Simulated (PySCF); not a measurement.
# Run report: CH₃N, core-level calculation

The run: core-level calculation of CH₃N, SMILES C=N. Method and program: delta-SCF UKS SCAN, pcX-2 on the ionised atom, pcseg-1 elsewhere, spin-free X2C (PySCF 2.14.0).

Figures and captions count atoms from 1; the log counts them from 0 in places.

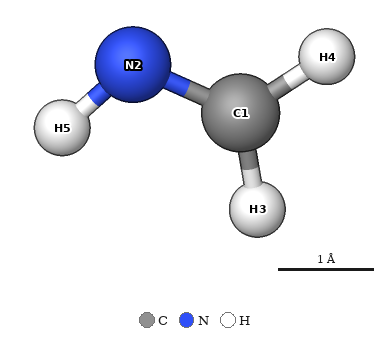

**Figure 1.** The structure (ball-and-stick view, seen at a tilt; atoms are numbered from 1 in the order of the input).

### Input
```
{"job": {"kind": "xps"}, "charge": 0, "multiplicity": 1}
C     -0.281203    -0.029513    -0.109372
N      0.857864    -0.572449    -0.186060
H     -0.490952     1.044404    -0.276705
H     -1.156506    -0.650603     0.142897
H      1.570025     0.126216    -0.426028
```

The first line tells a small driver script what to run in PySCF; the rest is the geometry in Å.

Hardware: 1 CPU thread, shared host.

Launched with:
```bash
OMP_NUM_THREADS=1 python <driver script> task.json out
```

### What the program printed
```
ground state, core basis on atom 0 (C), 74 functions
  cycle   1  E = -94.59706238  |g| = 3.44e-01
  cycle   2  E = -94.52851509  |g| = 6.22e-01
  cycle   3  E = -94.62130359  |g| = 1.29e-01
  cycle   4  E = -94.62531676  |g| = 2.18e-02
  cycle   5  E = -94.62543192  |g| = 3.21e-03
  cycle   6  E = -94.62543318  |g| = 8.15e-04
  cycle   7  E = -94.62543333  |g| = 1.53e-04
  E(ground) = -94.62846725 Eh
hole in C 1s of atom 0
  cycle   1  E = -83.33137821  |g| = 1.49e+00
  cycle   2  E = -82.60132250  |g| = 1.86e+00
  cycle   3  E = -83.65879657  |g| = 7.01e-01
  cycle   4  E = -83.82211536  |g| = 3.28e-01
  cycle   5  E = -83.87360604  |g| = 4.64e-02
  cycle   6  E = -83.87480820  |g| = 1.26e-02
  cycle   7  E = -83.87518261  |g| = 9.36e-03
  cycle   8  E = -83.87547342  |g| = 8.14e-03
  cycle   9  E = -83.87581977  |g| = 4.39e-03
  cycle  10  E = -83.87586056  |g| = 2.56e-03
  cycle  11  E = -83.87587383  |g| = 7.54e-04
  cycle  12  E = -83.87587469  |g| = 3.37e-04
  E(ion) = -83.87746886 Eh   <S^2> = 0.8758   hole on atom = 1.000   binding energy = 292.550 eV
ground state, core basis on atom 1 (N), 74 functions
  cycle   1  E = -94.63610221  |g| = 7.51e-02
  cycle   2  E = -94.63566755  |g| = 4.94e-02
  cycle   3  E = -94.63530649  |g| = 6.31e-02
  cycle   4  E = -94.63622044  |g| = 2.72e-03
  cycle   5  E = -94.63622195  |g| = 5.45e-04
  cycle   6  E = -94.63622217  |g| = 1.13e-04
  E(ground) = -94.63803844 Eh
hole in N 1s of atom 1
  cycle   1  E = -79.04944964  |g| = 1.84e+00
  cycle   2  E = -78.44735580  |g| = 2.05e+00
  cycle   3  E = -79.64003975  |g| = 5.14e-01
  cycle   4  E = -79.70907680  |g| = 2.36e-01
  cycle   5  E = -79.73614142  |g| = 3.10e-02
  cycle   6  E = -79.73661427  |g| = 1.01e-02
  cycle   7  E = -79.73668462  |g| = 3.02e-03
  cycle   8  E = -79.73670084  |g| = 9.34e-04
  cycle   9  E = -79.73670289  |g| = 2.77e-04
  E(ion) = -79.73810721 Eh   <S^2> = 0.7834   hole on atom = 1.000   binding energy = 405.448 eV
```

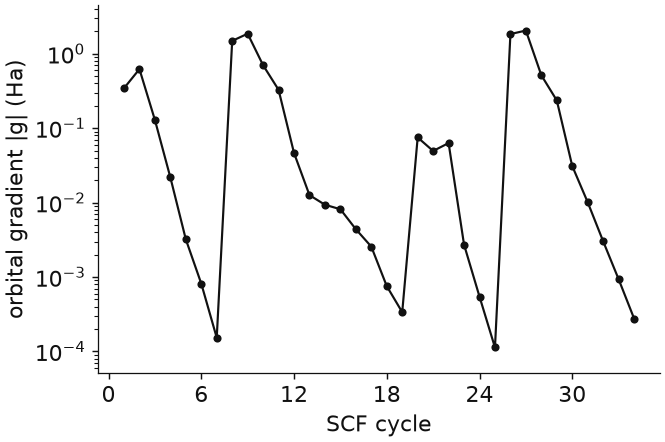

**Figure 2.** Convergence of the self-consistent field: orbital gradient |g| against the SCF cycle. All cycles printed in the log are drawn one after another.

### Summary

```tsv
quantity	value
outcome	converged
wall time	4.6 s
peak memory	0.28 GiB
```

### Remarks

The core-hole state is spin-contaminated.

Hardware: one thread of Arm Neoverse N1. The machine was shared with other jobs.
